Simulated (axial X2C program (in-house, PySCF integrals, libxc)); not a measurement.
## Relativistic diatomic calculation, with input and output: SbTc

SbTc, single determinant with Ω = 1. Computed at this level: PBE0, two-component X2C with atomic mean-field Coulomb and Gaunt terms, Sb dyall-cv3z, Tc dyall-cv3z (cores contracted) (axial X2C program (in-house, PySCF integrals, libxc)).

**Input file**
```
{"zs": [51, 43], "q": 0, "bas": ["dyall-cv3z", "dyall-cv3z"], "levels": ["PBE0", "HF", "BP86"], "cc": true, "r0": 2.68, "thr": -1.0, "nmax": 90, "npts": 10, "nst": 2, "ntry": 6}
```

The line is the task of a batch: nuclear charges, charge, bases, the levels to run, a first guess of the distance and further settings. This report covers PBE0 with spin-orbit coupling. The log is that of the reference distance 2.482 Å.

The run was one of a batch that the task file lists, launched with:
```bash
python <driver script> task.json out
```

**Log**
```
two-component X2C + atomic mean field  PBE0
basis functions 274  fitting functions 1321  grid points 5799
iter        total energy     max residual
   1     -10758.849139318     1.64e+01
   2     -10760.348387431     9.33e+00
   3     -10761.012243838     1.34e+00
   4     -10761.066762623     7.67e-01
   5     -10761.098781195     2.91e-01
   6     -10761.113146321     1.63e-01
   7     -10761.117800254     7.83e-02
   8     -10761.118289385     2.36e-02
   9     -10761.118372713     1.04e-02
  10     -10761.118391156     3.92e-03
  11     -10761.118395401     1.47e-03
  12     -10761.118397000     9.73e-04
  13     -10761.118397733     6.73e-04
  14     -10761.118397997     4.14e-04
  15     -10761.118398056     2.03e-04
  16     -10761.118398069     7.52e-05
  17     -10761.118398073     5.00e-05
  18     -10761.118398074     2.03e-05
  19     -10761.118398074     1.33e-05
converged
one-electron -15732.85715430  Coulomb 4811.13145904  exact exchange -74.15154596  xc functional -226.96273150  nuclear repulsion 467.56068636  atomic mean-field constant -5.83911171
```

**The points of the curve**

```csv
R (Å),E (hartree),"dipole (D; origin at the first atom, positive when the second is positive)",highest filled (eV),lowest empty (eV)
2.333,−10761.112927,2.95,−4.78,−2.92
2.408,−10761.117381,3.11,−4.80,−2.92
2.482,−10761.118398,3.25,−4.81,−2.90
2.569,−10761.116471,3.40,−4.81,−2.88
2.656,−10761.112249,3.53,−4.80,−2.85
```

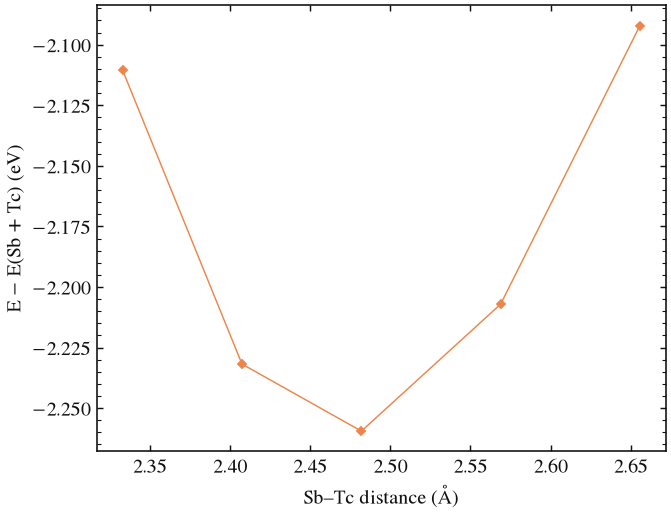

*Energy at 5 bond lengths, for one set of occupations held fixed; the line joins the points.*

A polynomial of degree 3 through 5 points gives rₑ = 2.471 Å, ωₑ = 253.0 cm⁻¹ and Bₑ = 0.05074 cm⁻¹. The minimum lies 2.26 eV below Sb + Tc, each computed as one determinant at the same level.

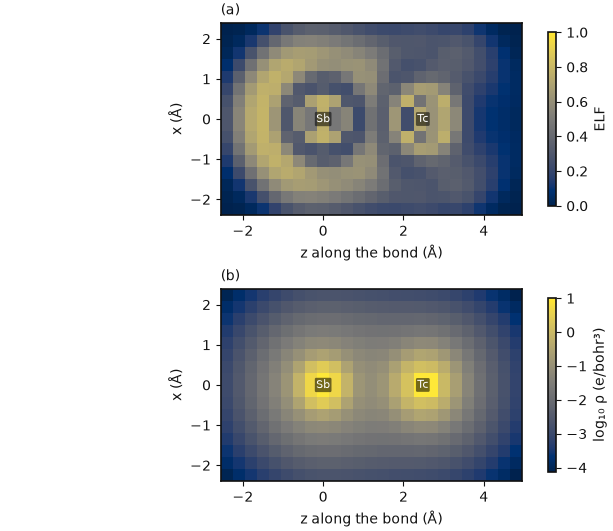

*(a) electron localisation function; (b) electron density on a logarithmic scale, in a plane that holds the axis, at 2.48 Å, on points 0.3 Å apart (one half computed, the other mirrored); the structure near the nuclei is finer than these points.*

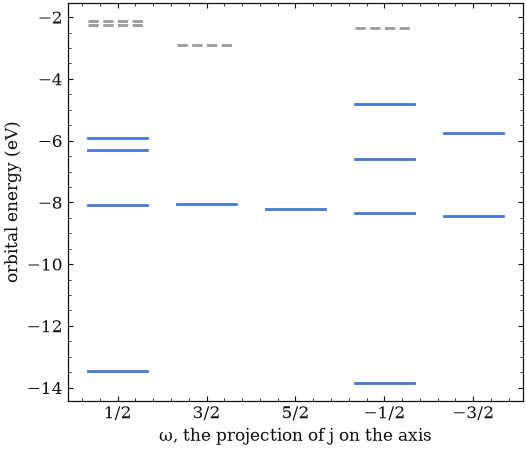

*Orbital energies near the frontier at 2.48 Å, filled (solid) and empty (dashed).*

The highest filled spinor (−1/2; 70 % Sb p, 17 % Tc p) lies at −4.81 eV, the lowest empty one (3/2; 66 % Sb p, 25 % Tc p) at −2.90 eV.

**Summary**

| quantity | value |
| --- | --- |
| outcome | converged |
| bond length rₑ | 2.471 Å |
| ωₑ | 253.0 cm⁻¹ |
| energy at the minimum | −10761.11843 hartree |
| depth below the fragments | 2.26 eV |
| hardware | 1 thread of AMD EPYC (Zen 5), 24 GiB of memory available, shared host |
| wall time | 19 s |
| peak memory | 0.91 GiB |

**Remarks**

Caveats: 5 of the 10 points asked for were kept.
